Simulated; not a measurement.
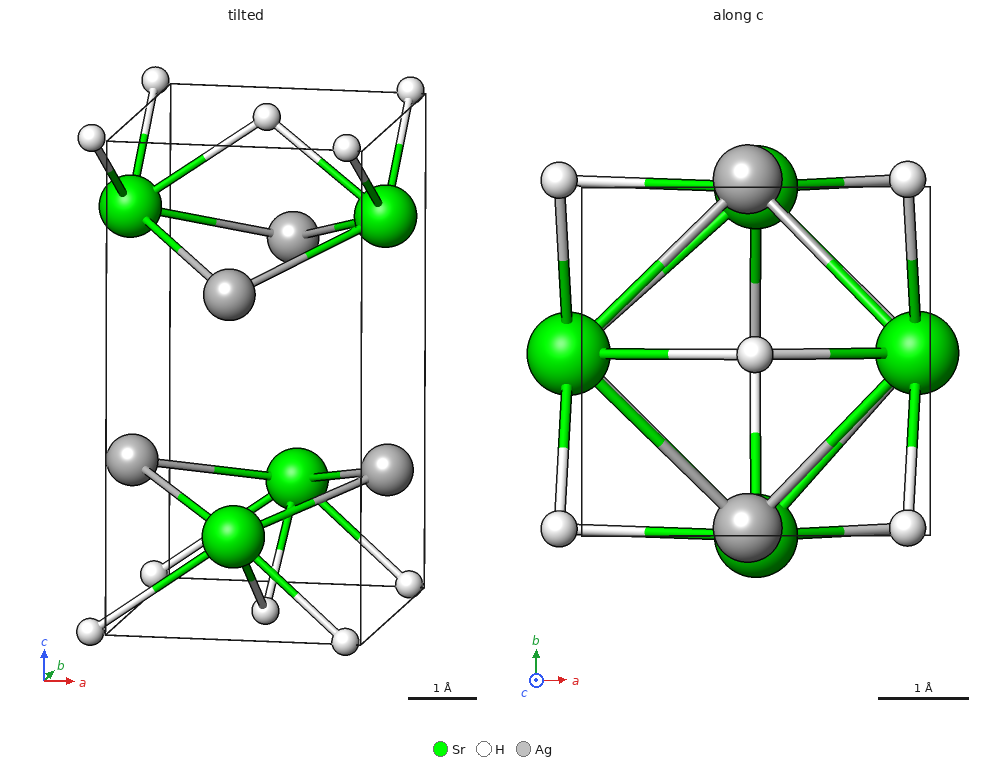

Shown here is a ball-and-stick view of the crystal, taken slightly off an axis and along the c axis. The lines enclose the unit cell; boundary atoms appear with their images. Cell: a = 3.89 Å, b = 3.90 Å, c = 7.49 Å, α = 89.35°, β = 89.06°, γ = 89.85°.

About the cell: it is a generated cell, made by substituting some atoms of a known structure, with the atoms shaken, and it is unrelaxed. It went into a calculation with the program.

### What can be read from this drawing?

The stoichiometry is SrAgH. Space group: P1, with no symmetry beyond the lattice. It is a distorted form of a primitive tetragonal structure, space group P4/nmm (No. 129) within 0.60 Å: PbFCl type. Content of the cell: 2 Sr, 2 Ag, 2 H (Z = 2). Each Sr atom is coordinated by four H and four Ag (about 2.3 to 2.7 Å to H, 2.7 to 3.0 Å to Ag). About every H there are four Sr in a distorted tetrahedral arrangement at about 2.3 to 2.7 Å. The neighbours of Ag are four Sr at about 2.7 to 3.0 Å. The bonds build SrAgH layers parallel to (001).

The numbers come from an electronic-structure code, DFT, PAW plane waves, PBE, using E_cut = 420 eV, 5×5×3 k-points, cold smearing of 0.026 eV, no spin polarisation.

### What is the electronic character?

A semiconductor at this level, with a gap of 0.77 eV on the k-mesh.

### Predict the Bader charges.

Sr +1.29 e; Ag -0.66 e; H -0.64 e.

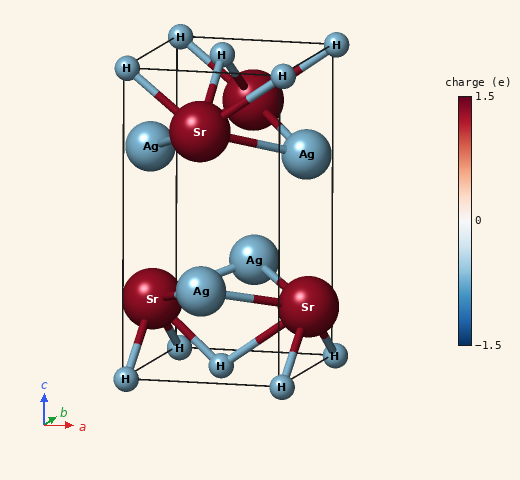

The atoms coloured by those charges. The run's cell of 6 atoms is drawn, so axes and origin can differ from the first picture.

### Do the forces and the stress vanish for this geometry?

No. The largest force is 1.98 eV/Å, on Sr. The pressure is 11.9 GPa. The stress isn't hydrostatic: its largest component is 18.6 GPa.

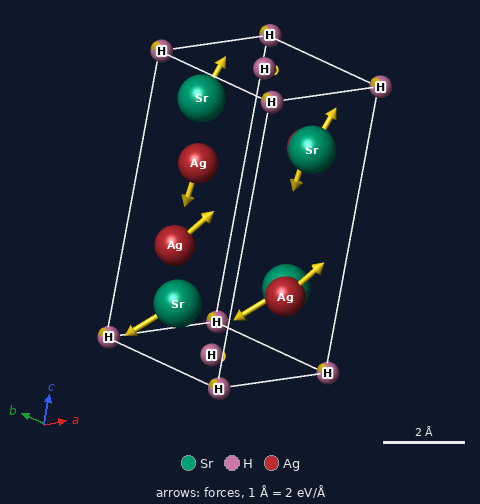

The forces as arrows. The run's cell of 6 atoms is drawn, so axes and origin can differ from the first picture.

Time and hardware: the run behind this (6 atoms in its input) took 39 s (wall time) on 2 threads (processor not recorded). The program was a development build.
